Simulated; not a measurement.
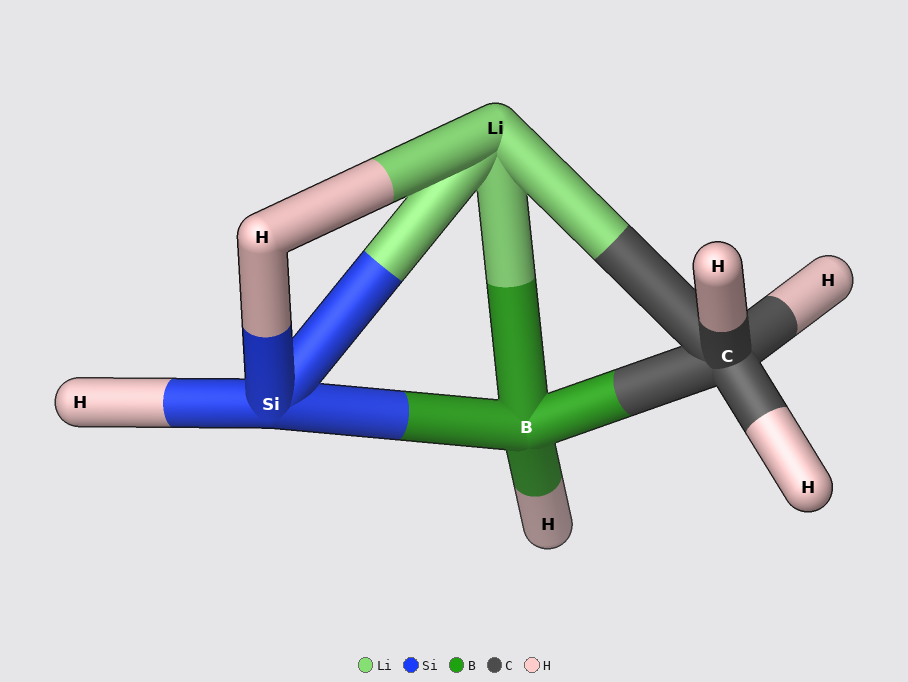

The computed structure is the end point of a PBE0-D4/def2-TZVP optimisation. No frequency run is at hand to confirm it as a minimum. Level of theory: RKS PBE0-D4/def2-TZVPP.

What does the calculation give?

The species is CH₆BLiSi.
- HOMO energy (Kohn–Sham orbital): −5.06 eV
- LUMO energy (Kohn–Sham orbital): −1.14 eV
- HOMO–LUMO gap: 3.92 eV
- dispersion correction: −13.9 kJ/mol

The PBE0-D4/def2-TZVPP run behind this (10 atoms in its input) took 3.3 s (wall time) on 2 threads of Arm Neoverse V2. The host was shared, so the time is rough. The program was a development build.
